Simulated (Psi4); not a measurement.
**CH2ClN (SMILES [H]/N=C/Cl) at M06-L/aug-cc-pVDZ**

Aim: the energy change on altering one bond length of CH2ClN at M06-L/aug-cc-pVDZ, from 2 runs. 

Program for the calculation: Psi4 1.11.

2 further runs of the same task are left out: 2 set aside as unsound or not needed.

### Step 1. The molecule

CH2ClN: 5 atoms, total charge 0, spin state singlet. SMILES: `[H]/N=C/Cl`. The coordinates come from a PBE0-D4/def2-TZVP relaxation.

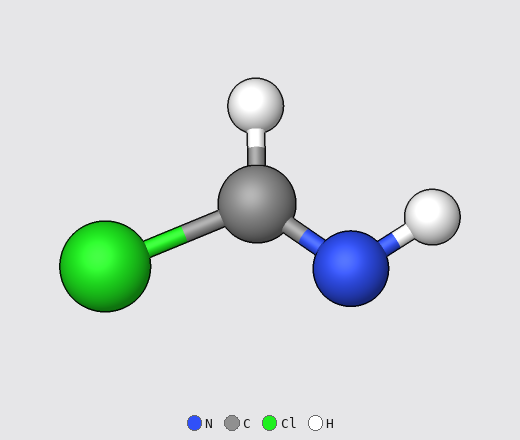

The structure, seen from a chosen angle (nitrogen blue, carbon grey, chlorine green, hydrogen white).

### Step 2. The energy at M06-L/aug-cc-pVDZ

ch2cln.xyz

```xyz
5
CH2ClN
N     -0.754800    -0.588400    -0.272200
C      0.240900     0.066200     0.096600
Cl     1.513100    -0.680300     0.999000
H     -1.400600     0.006400    -0.789200
H      0.451300     1.122600    -0.075600
```

job.py

```python
import psi4

psi4.set_memory('1600 MB')
psi4.set_num_threads(1)
psi4.set_output_file('run.log', False)

with open('ch2cln.xyz') as f:
    atoms = ''.join(f.readlines()[2:])
geom = psi4.geometry('0 1\n' + atoms + 'symmetry c1\nno_reorient\nno_com')

psi4.set_options({
    'reference': 'rks',
    'puream': True,
    'e_convergence': 1e-09,
    'd_convergence': 1e-08,
    'scf_type': 'pk',
    'dft_radial_points': 99,
    'dft_spherical_points': 590,
})

result, w = psi4.energy('m06-l/aug-cc-pVDZ', return_wfn=True)
psi4.oeprop(w, 'WIBERG_LOWDIN_INDICES', 'MULLIKEN_CHARGES', 'QUADRUPOLE', title='M06-L')
print(f'total energy {result:.8f} hartree = {result * 27.211386:.5f} eV')
```

The run is started by

```
$ python job.py
```

run.log:

```text
[...]
  Running in c1 symmetry.
[...]
  Nuclear repulsion =   89.884976233835403
[...]
  Multiplicity = 1
[...]
  Nalpha       = 16
  Nbeta        = 16
[...]
    Number of basis functions: 91
[...]
   @RKS iter   1:  -553.89389414586435    3.38270e-03   9.17440e-03 ADIIS/DIIS
[...]
   @RKS iter  13:  -554.24289616618717   -3.86535e-12   3.69178e-09 DIIS
[...]
    Orbital Energies [Eh]
    ---------------------
    Doubly Occupied:
       1A   -101.208018     2A    -14.202668     3A    -10.171975
       4A     -9.430064     5A     -7.137696     6A     -7.127974
       7A     -7.126618     8A     -0.922015     9A     -0.819826
      10A     -0.581060    11A     -0.508448    12A     -0.421020
      13A     -0.376151    14A     -0.300649    15A     -0.286307
      16A     -0.272918
[...]
  @RKS Final Energy:  -554.24289616618717
   => Energetics <=
    Nuclear Repulsion Energy =             89.8849762338354026
    One-Electron Energy =                -940.2232984282986763
    Two-Electron Energy =                 337.3940112336806010
    DFT Exchange-Correlation Energy =     -41.2985852054045495
    Empirical Dispersion Energy =           0.0000000000000000
    VV10 Nonlocal Energy =                  0.0000000000000000
    Total Energy =                       -554.2428961661871654
[...]
 Multipole Moments:
 ------------------------------------------------------------------------------------
     Multipole            Electronic (a.u.)      Nuclear  (a.u.)        Total (a.u.)
 ------------------------------------------------------------------------------------
 L = 1.  Multiply by 2.5417464519 to convert [e a0] to [Debye]
 Dipole X            :        -39.7461468           39.5617944           -0.1843524
 Dipole Y            :         27.6525470          -26.7541756            0.8983714
 Dipole Z            :        -28.2996742           27.9535847           -0.3460895
 Magnitude           :                                                    0.9802219
 L = 2.  Multiply by 1.3450342976 to convert [e a0^2] to [Debye ang]
 Quadrupole XX       :       -180.2645726          162.2071477          -18.0574249
 Quadrupole XY       :         48.3094774          -49.2697370           -0.9602596
[...]
  Mulliken Charges: (a.u.)
   Center  Symbol    Alpha    Beta     Spin     Total
       1     N     3.56156  3.56156  0.00000 -0.12312
       2     C     2.84695  2.84695  0.00000  0.30611
       3    CL     8.59407  8.59407  0.00000 -0.18814
       4     H     0.48331  0.48331  0.00000  0.03338
       5     H     0.51411  0.51411  0.00000 -0.02823
   Total alpha = 16.00000, Total beta = 16.00000, Total charge = -0.00000
  Wiberg Bond Indices using Orthogonal Lowdin Orbitals:
[...]
```

On the terminal:

```text
Memory set to   1.490 GiB by Python driver.
  Threads set to 1 by Python driver.
total energy -554.24289617 hartree = -15081.71739 eV
```

It took 29 s on 1 thread of AMD EPYC 9R45 (Zen 5), shared host; peak memory 1 GiB.

### Step 3. The distorted shape at the same level

ch2cln.xyz

```xyz
5
CH2ClN
N     -0.657944    -0.677607    -0.194661
C      0.337756    -0.023007     0.174139
Cl     1.609956    -0.769507     1.076539
H     -1.400600     0.006400    -0.789200
H      0.548156     1.033393     0.001939
```

ch2cln.py

```python
import psi4

psi4.set_memory(1600000000)
psi4.set_num_threads(1)
psi4.core.set_output_file('ch2cln.out', False)

with open('ch2cln.xyz') as f:
    atoms = ''.join(f.readlines()[2:])
geom = psi4.geometry('0 1\n' + atoms + 'symmetry c1\nno_reorient\nno_com')

psi4.set_options({
    'basis': 'aug-cc-pVDZ',
    'puream': True,
    'e_convergence': 1e-09,
    'd_convergence': 1e-08,
    'scf_type': 'pk',
    'dft_radial_points': 99,
    'dft_spherical_points': 590,
})

energy_value, wavefunction = psi4.energy('m06-l', return_wfn=True)
psi4.oeprop(wavefunction, 'MULLIKEN_CHARGES', 'DIPOLE', 'WIBERG_LOWDIN_INDICES', title='M06-L')
print(f'total energy {energy_value:.8f} hartree = {energy_value * 27.211386:.5f} eV')
for k, v in sorted(psi4.core.scalar_variables().items()):
    print(f'{k:45s} {v:18.10f}')
```

The run is started by

```
$ python ch2cln.py
```

ch2cln.out:

```text
[...]
  Running in c1 symmetry.
[...]
  Nuclear repulsion =   89.201770494973402
[...]
  Multiplicity = 1
[...]
  Nalpha       = 16
  Nbeta        = 16
[...]
    Number of basis functions: 91
[...]
   @RKS iter   1:  -553.89658417715077   -4.17765e-02   8.89922e-03 ADIIS/DIIS
[...]
   @RKS iter  13:  -554.22999921561996   -2.95586e-12   3.75009e-09 DIIS
[...]
    Orbital Energies [Eh]
    ---------------------
    Doubly Occupied:
       1A   -101.209019     2A    -14.214313     3A    -10.170093
       4A     -9.430978     5A     -7.138681     6A     -7.128814
       7A     -7.127554     8A     -0.914328     9A     -0.814868
      10A     -0.570842    11A     -0.493727    12A     -0.415236
      13A     -0.375364    14A     -0.301295    15A     -0.285383
      16A     -0.270697
[...]
  @RKS Final Energy:  -554.22999921561996
   => Energetics <=
    Nuclear Repulsion Energy =             89.2017704949734025
    One-Electron Energy =                -938.9325544503086576
    Two-Electron Energy =                 336.7423695008608320
    DFT Exchange-Correlation Energy =     -41.2415847611455675
    Empirical Dispersion Energy =           0.0000000000000000
    VV10 Nonlocal Energy =                  0.0000000000000000
    Total Energy =                       -554.2299992156199551
[...]
 Multipole Moments:
 ------------------------------------------------------------------------------------
     Multipole            Electronic (a.u.)      Nuclear  (a.u.)        Total (a.u.)
 ------------------------------------------------------------------------------------
 L = 1.  Multiply by 2.5417464519 to convert [e a0] to [Debye]
 Dipole X            :        -45.4211319           45.2357651           -0.1853668
 Dipole Y            :         32.8842792          -31.9800563            0.9042228
 Dipole Z            :        -32.8441822           32.4959364           -0.3482458
 Magnitude           :                                                    0.9865368
[...]
  Mulliken Charges: (a.u.)
   Center  Symbol    Alpha    Beta     Spin     Total
       1     N     3.64001  3.64001  0.00000 -0.28002
       2     C     2.82776  2.82776  0.00000  0.34448
       3    CL     8.59382  8.59382  0.00000 -0.18764
       4     H     0.42174  0.42174  0.00000  0.15651
       5     H     0.51667  0.51667  0.00000 -0.03333
   Total alpha = 16.00000, Total beta = 16.00000, Total charge =  0.00000
  Wiberg Bond Indices using Orthogonal Lowdin Orbitals:
[...]
```

The script printed:

```text
Memory set to   1.490 GiB by Python driver.
  Threads set to 1 by Python driver.
total energy -554.22999922 hartree = -15081.36644 eV
CURRENT ENERGY                                   -554.2299992156
CURRENT REFERENCE ENERGY                         -554.2299992156
DD SOLVATION ENERGY                                 0.0000000000
DFT FUNCTIONAL TOTAL ENERGY                      -554.2299992156
DFT TOTAL ENERGY                                 -554.2299992156
DFT VV10 ENERGY                                     0.0000000000
DFT XC ENERGY                                     -41.2415847611
GRID ELECTRONS ALPHA                               16.0000000963
GRID ELECTRONS BETA                                16.0000000963
GRID ELECTRONS TOTAL                               32.0000001926
NUCLEAR REPULSION ENERGY                           89.2017704950
ONE-ELECTRON ENERGY                              -938.9325544503
PCM POLARIZATION ENERGY                             0.0000000000
PE ENERGY                                           0.0000000000
SCF ITERATION ENERGY                             -554.2299992156
SCF ITERATIONS                                     13.0000000000
SCF TOTAL ENERGY                                 -554.2299992156
TWO-ELECTRON ENERGY                               336.7423695009
XC GRID RADIAL POINTS                              99.0000000000
XC GRID SPHERICAL POINTS                          590.0000000000
XC GRID TOTAL POINTS                           282864.0000000000
```

Wall time 29 s (1 thread of AMD EPYC 9R45 (Zen 5), shared host); peak memory 1 GiB.

### Step 4. Summary of results

Level: M06-L/aug-cc-pVDZ.

```
                                                         quantity          value
                                        first shape: total energy  -554.24290 Eh
                                       first shape: dipole moment         2.49 D
                                         first shape: HOMO energy       -7.43 eV
                                         first shape: LUMO energy       -1.65 eV
                                       first shape: HOMO–LUMO gap        5.77 eV
                                    distorted shape: total energy  -554.23000 Eh
                                   distorted shape: dipole moment         2.51 D
                                     distorted shape: HOMO energy       -7.37 eV
                                     distorted shape: LUMO energy       -1.60 eV
                                   distorted shape: HOMO–LUMO gap        5.77 eV
energy change with the N1–H4 bond stretched from 1.019 to 1.172 Å       0.351 eV
```

What this shows: With the N1–H4 bond stretched from 1.019 to 1.172 Å the energy rises by 0.35 eV (8.1 kcal/mol). The first shape isn't relaxed at this level, so the change isn't measured from a minimum.
